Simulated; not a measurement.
# 80SiO₂–10CaO–10Al₂O₃ (mol %) glass: a cell of the computed structure

An 80SiO₂–10CaO–10Al₂O₃ (mol %) glass at 2.40 g/cm³. 62 atoms were melted at 4000 K with the pair potential of Pedone and co-workers (2006) and cooled to 300 K at 800 K/ps. After that cell and atoms were relaxed with PBE. The frame is the periodic cell; solids at its faces reach over the edge.

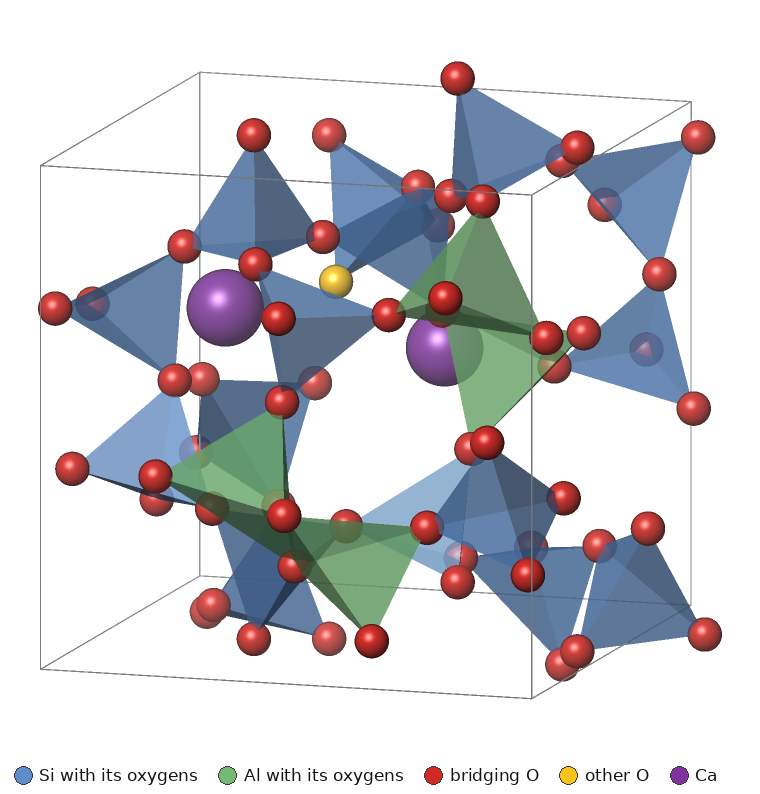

Each solid has a Si or Al atom inside and that atom's oxygens at its corners. 39 of the 40 oxygens (red) bridge: they belong to two or more such atoms. The other 1 (yellow) don't. Of the 40 pairs of neighbouring polyhedra, 39 share a corner and 1 an edge.

The run (cell relaxation, PBE, CaAl2Si8O20, 62 atoms, k-mesh 1×1×1, cutoff 420 eV) took 64 s on 8 threads of Intel Xeon at 2.70GHz, shared host.
